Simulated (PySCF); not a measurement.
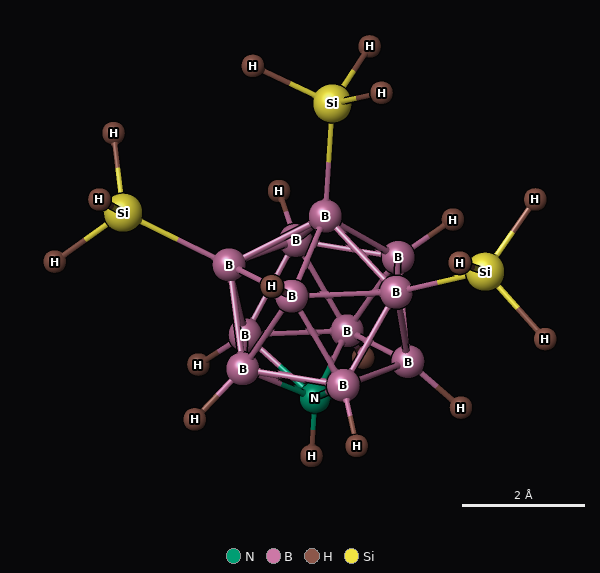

*The input geometry (ball-and-stick view, seen at a tilt).*

Bond lengths as drawn: B–B 1.75 to 1.80 Å, B–H 1.18 Å, B–N 1.65 to 1.66 Å, B–Si 1.96 Å, H–N 1.01 Å and H–Si 1.48 to 1.49 Å.

NMR shielding calculation of B₁₁Si₃NH₁₈

System: B₁₁Si₃NH₁₈.
Method: GIAO PBE/pcSseg-1 NMR shielding, non-relativistic, gas phase (PySCF 2.14.0).

The geometry comes from this level: GFN2-xTB. Figures and captions count atoms from 1; the log counts them from 0 in places.

**Input file**
```
{"job": {"kind": "nmr", "basis": "pcSseg-1", "pop": false, "xc": "PBE"}, "charge": 0, "multiplicity": 1}
N     -0.213629     1.099514     1.909127
B      0.658804     1.743796     0.655147
B      1.202455     0.323377     1.532871
B     -0.221546     1.237118    -0.784357
B      0.681527    -1.124630     0.675389
B     -1.631743     0.333615     1.546192
B     -0.212550    -0.550366     2.080164
B     -1.092102     1.747988     0.659290
B      1.220500     0.325290    -0.232381
B     -0.222679    -0.562389    -0.775415
B     -1.109915    -1.113299     0.674066
B     -1.664078     0.335085    -0.222302
H     -0.208675     1.632542     2.767915
H      1.198952     2.762204     0.897084
H      2.074406     0.475055     2.310106
H     -2.498096     0.485789     2.328830
H     -0.206871    -0.937033     3.192649
H     -1.624926     2.770091     0.901541
H      2.237131     0.344838    -0.829727
H     -1.744187    -2.105557     0.705128
H     -2.683539     0.349993    -0.812448
Si    -0.236291    -1.602904    -2.434847
H     -1.471219    -2.391113    -2.658774
H      0.852759    -2.604177    -2.527747
H     -0.098120    -0.788525    -3.665517
Si    -0.225369     2.339083    -2.400496
H      1.047381     2.338571    -3.152072
H     -0.454670     3.780062    -2.121896
H     -1.271420     2.007156    -3.387778
Si     1.727076    -2.776052     0.754409
H      1.043381    -3.979137     0.240127
H      2.114318    -3.156285     2.137130
H      3.023071    -2.720207     0.045146
```

The first line tells a small driver script what to run in PySCF; the rest is the geometry in Å.

Launched with:
```bash
OMP_NUM_THREADS=1 python <driver script> task.json out
```

**Output**
```
start: PBE on a coarse grid of 26882 points
cycle   1  E = -1206.2681099782  dE =  2.613e+00  |g| = 7.934e-01  |ddm| = 6.259e+00
cycle   2  E = -1205.5924558706  dE =  6.757e-01  |g| = 1.788e+00  |ddm| = 3.987e+00
cycle   3  E = -1206.4422935471  dE = -8.498e-01  |g| = 2.336e-01  |ddm| = 3.248e+00
cycle   4  E = -1206.4518774351  dE = -9.584e-03  |g| = 1.487e-01  |ddm| = 6.604e-01
cycle   5  E = -1206.4580964492  dE = -6.219e-03  |g| = 2.253e-02  |ddm| = 3.138e-01
cycle   6  E = -1206.4582016825  dE = -1.052e-04  |g| = 1.462e-02  |ddm| = 8.066e-02
cycle   7  E = -1206.4582572344  dE = -5.555e-05  |g| = 1.743e-03  |ddm| = 2.345e-02
final grid: 231175 points
cycle   8  E = -1206.5148318509  dE = -1.223e-04  |g| = 2.896e-02  |ddm| = 2.299e-01
cycle   9  E = -1206.5140835673  dE =  7.483e-04  |g| = 6.090e-02  |ddm| = 1.473e-01
cycle  10  E = -1206.5150468571  dE = -9.633e-04  |g| = 5.871e-03  |ddm| = 1.002e-01
cycle  11  E = -1206.5150553867  dE = -8.530e-06  |g| = 1.012e-03  |ddm| = 7.123e-03
cycle  12  E = -1206.5150577041  dE = -2.317e-06  |g| = 4.480e-04  |ddm| = 2.751e-03
cycle  13  E = -1206.5150547535  dE =  2.951e-06  |g| = 1.124e-04  |ddm| = 9.941e-04
cycle  14  E = -1206.5150571248  dE = -2.371e-06  |g| = 2.383e-05  |ddm| = 3.505e-04
converged SCF energy = -1206.5150571248

GIAO shielding tensors (ppm)
atom      isotropic    diamagn.    paramagn.     s11        s22        s33       span
  0 N      129.401     343.357    -213.956    101.319    143.123    143.762     42.443
  1 B      110.247     210.184     -99.936     82.532     86.316    161.894     79.362
  2 B      110.161     210.108     -99.946     82.517     86.047    161.920     79.403
  3 B      105.305     209.503    -104.198     94.001    102.742    119.173     25.172
  4 B      105.276     209.575    -104.299     93.933    102.834    119.061     25.127
  5 B      110.079     208.758     -98.680     83.408     86.440    160.388     76.979
  6 B      108.431     209.243    -100.812     80.371     84.514    160.408     80.037
  7 B      108.317     209.186    -100.868     80.225     84.305    160.422     80.197
  8 B      100.468     197.597     -97.129     83.082    108.028    110.293     27.210
  9 B       92.468     208.842    -116.375     71.855    100.591    104.957     33.102
 10 B      100.916     198.348     -97.432     83.114    105.694    113.940     30.826
 11 B      101.040     198.354     -97.314     83.026    106.506    113.586     30.560
 12 H       26.482      30.679      -4.196     16.983     17.034     45.431     28.448
 13 H       28.649      32.301      -3.652     22.748     24.297     38.903     16.155
 14 H       28.645      32.293      -3.648     22.749     24.293     38.894     16.145
 15 H       28.590      30.496      -1.906     23.218     23.425     39.126     15.908
 16 H       28.656      31.462      -2.806     22.622     24.257     39.088     16.466
 17 H       28.651      31.442      -2.791     22.626     24.261     39.068     16.442
 18 H       28.364      32.132      -3.768     24.034     25.763     35.293     11.259
 19 H       28.353      31.069      -2.716     24.343     25.042     35.674     11.331
 20 H       28.372      31.023      -2.651     24.354     25.063     35.698     11.344
 21 Si     435.598     884.811    -449.214    409.482    420.689    476.622     67.140
 22 H       28.165      28.777      -0.612     24.121     25.728     34.646     10.525
 23 H       28.109      28.960      -0.851     23.362     27.201     33.765     10.403
 24 H       28.074      28.944      -0.870     23.180     27.315     33.727     10.547
 25 Si     434.161     883.552    -449.391    408.022    419.793    474.668     66.646
 26 H       27.832      28.235      -0.403     23.662     25.718     34.114     10.452
 27 H       27.762      28.027      -0.265     23.653     25.558     34.074     10.421
 28 H       27.868      28.246      -0.378     23.742     25.832     34.031     10.289
 29 Si     434.540     883.581    -449.041    408.576    420.370    474.674     66.098
 30 H       27.895      28.173      -0.277     23.730     25.942     34.013     10.283
 31 H       27.761      28.028      -0.267     23.649     25.546     34.089     10.440
 32 H       27.815      28.240      -0.425     23.636     25.701     34.108     10.473
```

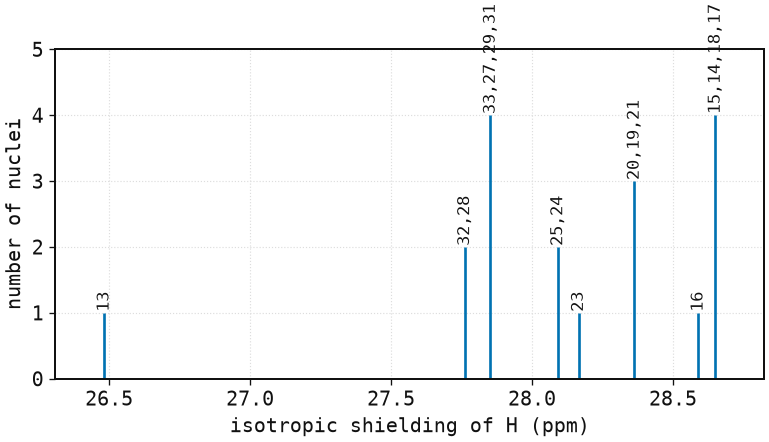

*Isotropic shieldings of the hydrogen nuclei in this fixed geometry, labelled by atom number; shielding grows to the right, so chemical shift grows to the left.*

The least shielded is H13 (26.5 ppm), the most shielded H17 (28.7 ppm).

**Results in brief**

- outcome: converged
- total energy: −1206.515057 hartree
- HOMO: −7.13 eV
- LUMO: −2.13 eV
- dipole moment: 6.03 D
- isotropic shielding, N: 129.4 ppm
- isotropic shielding, B: 92.5 to 110.2 ppm
- isotropic shielding, H: 26.5 to 28.7 ppm
- isotropic shielding, Si: 434.2 to 435.6 ppm
- hardware: 1 CPU thread, shared host
- wall time: 45 s
- peak memory: 0.64 GiB

Hardware used: one thread of Intel Xeon Platinum 8375C. The machine was shared with other jobs.
